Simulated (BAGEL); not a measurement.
# FCI/STO-3G (density fitting with qzvpp-jkfit) run of GeF2 (SMILES [F][Ge][F])

Aim: the energy change on altering one bond length of GeF2 at FCI/STO-3G (density fitting with qzvpp-jkfit), from 2 runs. 

The results are computed with BAGEL 1.2.2.

13 further runs of the same task are left out: 4 that didn't finish, 9 set aside as unsound or not needed.

**1. The structure to begin with**

The species is GeF2 (3 atoms), meant as a singlet with charge 0. As SMILES, `[F][Ge][F]`. Geometry: relaxed at PBE0-D4/def2-TZVP.

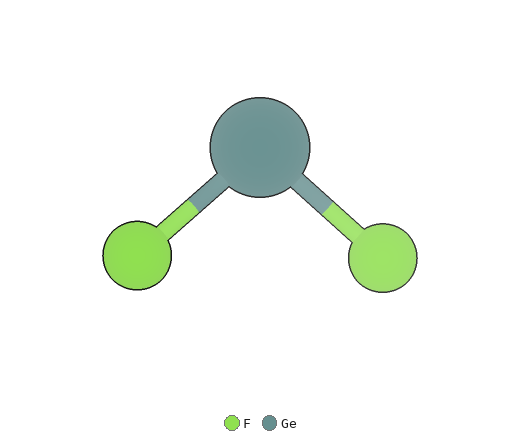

Viewed from a chosen angle; fluorine green, germanium teal.

**2. The energy at FCI/STO-3G (density fitting with qzvpp-jkfit)**

Contents of fci.json:

```json
{ "bagel": [

{
  "title": "molecule",
  "basis": "sto-3g",
  "df_basis": "qzvpp-jkfit",
  "angstrom": true,
  "geometry": [
    { "atom": "F", "xyz": [   -0.675900,   -1.101800,   -0.497500 ] },
    { "atom": "Ge", "xyz": [    0.637500,   -0.295200,    0.320200 ] },
    { "atom": "F", "xyz": [    0.027600,    1.332100,    0.164100 ] }
  ]
},
{ "title": "hf" },
{ "title": "fci", "nstate": 1, "ncore": 11 }

]}
```

Run with:

```
$ BAGEL_NUM_THREADS=1 BAGEL fci.json > fci.out
```

Output:

```text
* using 1 threads per process

  ===============================================================
  ===============================================================

  *** Geometry ***

  { "atom" : "F", "xyz" : [     -1.277266,     -2.082100,     -0.940139 ] },
  { "atom" : "Ge", "xyz" : [      1.204700,     -0.557847,      0.605090 ] },
  { "atom" : "F", "xyz" : [      0.052156,      2.517304,      0.310104 ] },

  Number of auxiliary basis functions:      420

  Since a DF basis is specified, we compute 2- and 3-index integrals:
    o Being stored without compression. Storage requirement is 0.003 GB

  Number of basis functions:       28
  Number of electrons      :       50

    * METHOD: MOLECULE                             0.07

  *** RHF ***

  === Nuclear Repulsion ===
   191.0627176034

      * DIIS with orbital gradients will be used.

  === RHF iteration (sto-3g) ===
      0      -2247.71690084          0.01722987           0.01
      1      -2247.81110848          0.00587535           0.01
      2      -2247.81935444          0.00108314           0.01
      3      -2247.82021536          0.00027150           0.01
      4      -2247.82026228          0.00006929           0.01
      5      -2247.82026463          0.00001321           0.01
      6      -2247.82026474          0.00000200           0.01
      7      -2247.82026474          0.00000067           0.01
      8      -2247.82026474          0.00000014           0.01
      9      -2247.82026474          0.00000005           0.01
     10      -2247.82026474          0.00000001           0.01
     11      -2247.82026474          0.00000000           0.01
    * SCF iteration converged.

    * Permanent dipole moment:
           (   -0.303104,     0.129395,    -0.153460) a.u.

    * METHOD: HF                                   0.15

  ---------------------------
        FCI calculation
  ---------------------------

  Performs exactly the same way as Knowles & Handy 1984 CPL

  o alpha-beta strings
      length:          1360
  o size of the space
      determinant space:  462400
      spin-adapted space: 138720

  o single displacement lists (alpha)
      length:         38080
  o single displacement lists (beta)
      length:         38080

     guess   0:   closed 11111111111111...    open .................

  === FCI iteration ===

      0  0     -2247.82026474     5.25e-04      1.02
      1  0     -2247.89577523     3.08e-04      1.03
      2  0     -2247.91479701     1.64e-04      1.01
      3  0     -2247.91927397     1.02e-04      0.99
      4  0     -2247.92069826     5.45e-05      0.99
      5  0     -2247.92112964     3.16e-05      1.02
      6  0     -2247.92127483     1.41e-05      1.00
      7  0     -2247.92131287     7.06e-06      1.01
      8  0     -2247.92132034     3.64e-06      1.01
      9  0     -2247.92132233     1.69e-06      1.01
     10  0     -2247.92132274     9.32e-07      1.05
     11  0     -2247.92132290     4.93e-07      1.04
     12  0     -2247.92132293     2.57e-07      1.04
     13  0     -2247.92132294     1.16e-07      1.03
     14  0     -2247.92132295     5.14e-08      1.02
     15  0     -2247.92132295     2.27e-08      1.02
     16  0     -2247.92132295     1.11e-08      1.01
     17  0     -2247.92132295     5.52e-09      1.05
     18  0     -2247.92132295     2.91e-09      0.99
     19  0     -2247.92132295     1.30e-09      0.97
    ** throwing out 1 trial vectors **
     20  0     -2247.92132295     5.89e-10      0.97
    ** throwing out 1 trial vectors **
     21  0     -2247.92132295     2.28e-10      0.98
    ** throwing out 1 trial vectors **
     22  0     -2247.92132295     1.01e-10      0.97
    ** throwing out 1 trial vectors **
     23  0 *   -2247.92132295     4.38e-11      0.94

     * ci vector, state   0, <S^2> = -0.0000
       22222222222222...    -0.9414777298
       2222222222a222b..    -0.0980514988
       2222222222b222a..    -0.0980514988
       2222222222222..2.     0.0766859141
       2222222222222.2..     0.0758783074
       22222222222.222..     0.0550846958
       2222222222.2222..     0.0506102663

    * METHOD: FCI                                 24.37

  ===============================================================
```

Run time: 25 s. Hardware: 1 thread of AMD EPYC 9R45 (Zen 5), shared host; peak memory 1.3 GiB.

**3. The distorted shape at the same level**

Contents of input.json:

```json
{ "bagel" : [

{
  "title" : "molecule",
  "basis" : "sto-3g",
  "df_basis" : "qzvpp-jkfit",
  "angstrom" : true,
  "geometry" : [
    { "atom" : "F", "xyz" : [      -0.872912,      -1.222792,      -0.620157 ] },
    { "atom" : "Ge", "xyz" : [       0.637500,      -0.295200,       0.320200 ] },
    { "atom" : "F", "xyz" : [       0.027600,       1.332100,       0.164100 ] }
  ]
},

{
  "title" : "hf",
  "charge" : 0
},

{
  "title" : "fci",
  "nstate" : 1,
  "charge" : 0,
  "ncore" : 11
}

]}
```

Run with:

```
$ BAGEL_NUM_THREADS=1 BAGEL input.json > input.out
```

Output:

```text
* using 1 threads per process

  ===============================================================
  ===============================================================

  *** Geometry ***

  { "atom" : "F", "xyz" : [     -1.649565,     -2.310742,     -1.171927 ] },
  { "atom" : "Ge", "xyz" : [      1.204700,     -0.557847,      0.605090 ] },
  { "atom" : "F", "xyz" : [      0.052156,      2.517304,      0.310104 ] },

  Number of auxiliary basis functions:      420

  Since a DF basis is specified, we compute 2- and 3-index integrals:
    o Being stored without compression. Storage requirement is 0.003 GB

  Number of basis functions:       28
  Number of electrons      :       50

    * METHOD: MOLECULE                             0.07

  *** RHF ***

  === Nuclear Repulsion ===
   178.4986496101

      * DIIS with orbital gradients will be used.

  === RHF iteration (sto-3g) ===
      0      -2247.61903994          0.01986302           0.01
      1      -2247.74278683          0.01095964           0.01
      2      -2247.77103686          0.00188184           0.01
      3      -2247.77325394          0.00091680           0.01
      4      -2247.77387580          0.00025356           0.01
      5      -2247.77392397          0.00004562           0.01
      6      -2247.77392496          0.00001071           0.01
      7      -2247.77392501          0.00000302           0.01
      8      -2247.77392502          0.00000129           0.01
      9      -2247.77392502          0.00000031           0.01
     10      -2247.77392502          0.00000008           0.01
     11      -2247.77392502          0.00000004           0.01
     12      -2247.77392502          0.00000001           0.01
     13      -2247.77392502          0.00000000           0.01
    * SCF iteration converged.

    * Permanent dipole moment:
           (   -0.493637,    -0.060080,    -0.280178) a.u.

    * METHOD: HF                                   0.15

  ---------------------------
        FCI calculation
  ---------------------------

  Performs exactly the same way as Knowles & Handy 1984 CPL

  o alpha-beta strings
      length:          1360
  o size of the space
      determinant space:  462400
      spin-adapted space: 138720

  o single displacement lists (alpha)
      length:         38080
  o single displacement lists (beta)
      length:         38080

     guess   0:   closed 11111111111111...    open .................

  === FCI iteration ===

      0  0     -2247.77392502     5.21e-04      0.97
      1  0     -2247.85783241     3.11e-04      0.96
      2  0     -2247.88050621     1.65e-04      0.96
      3  0     -2247.88616696     1.09e-04      0.96
      4  0     -2247.88813408     6.17e-05      0.96
      5  0     -2247.88889587     3.98e-05      0.96
      6  0     -2247.88920817     2.50e-05      0.96
      7  0     -2247.88932117     1.52e-05      0.96
      8  0     -2247.88936032     9.05e-06      0.97
      9  0     -2247.88937484     5.55e-06      0.97
     10  0     -2247.88938058     3.32e-06      0.97
     11  0     -2247.88938275     1.94e-06      0.98
     12  0     -2247.88938331     8.66e-07      0.98
     13  0     -2247.88938343     4.21e-07      0.98
     14  0     -2247.88938345     1.94e-07      0.98
     15  0     -2247.88938346     9.88e-08      0.98
     16  0     -2247.88938346     4.66e-08      0.98
     17  0     -2247.88938346     2.27e-08      0.97
     18  0     -2247.88938346     1.14e-08      0.98
     19  0     -2247.88938346     5.76e-09      0.98
    ** throwing out 1 trial vectors **
     20  0     -2247.88938346     3.21e-09      0.97
    ** throwing out 1 trial vectors **
     21  0     -2247.88938346     1.73e-09      0.98
    ** throwing out 1 trial vectors **
     22  0     -2247.88938346     9.28e-10      0.97
    ** throwing out 1 trial vectors **
     23  0     -2247.88938346     4.41e-10      0.97
    ** throwing out 1 trial vectors **
     24  0     -2247.88938346     2.01e-10      0.96
    ** throwing out 1 trial vectors **
     25  0 *   -2247.88938346     9.19e-11      0.91

     * ci vector, state   0, <S^2> = -0.0000
       22222222222222...     0.9195884124
       2222222222222..2.    -0.1149633004
       222222222a2222b..     0.0914134488
       222222222b2222a..     0.0914134488
       22222222222b22a..    -0.0823537641
       22222222222a22b..    -0.0823537641
       .    -0.0666988323
       .    -0.0666988323
       .     0.0627884680
       .     0.0627884680
       2222222222222.2..    -0.0611059071
       222222222.22222..    -0.0537367177

    * METHOD: FCI                                 25.36

  ===============================================================
```

It took 26 s on 1 thread of AMD EPYC 9R45 (Zen 5), shared host; peak memory 1.3 GiB.

**4. Results**

At FCI/STO-3G (density fitting with qzvpp-jkfit), 11 core orbitals frozen:

| quantity | value |
| --- | --- |
| first shape: total energy | -2247.92132 Eh |
| distorted shape: total energy | -2247.88938 Eh |
| energy change with the F1–Ge2 bond stretched from 1.745 to 2.007 Å | 0.869 eV |

What this shows: With the F1–Ge2 bond stretched from 1.745 to 2.007 Å the energy rises by 0.87 eV (20.0 kcal/mol). The first shape isn't relaxed at this level, so the change isn't measured from a minimum. The minimal basis adds a large error of its own.
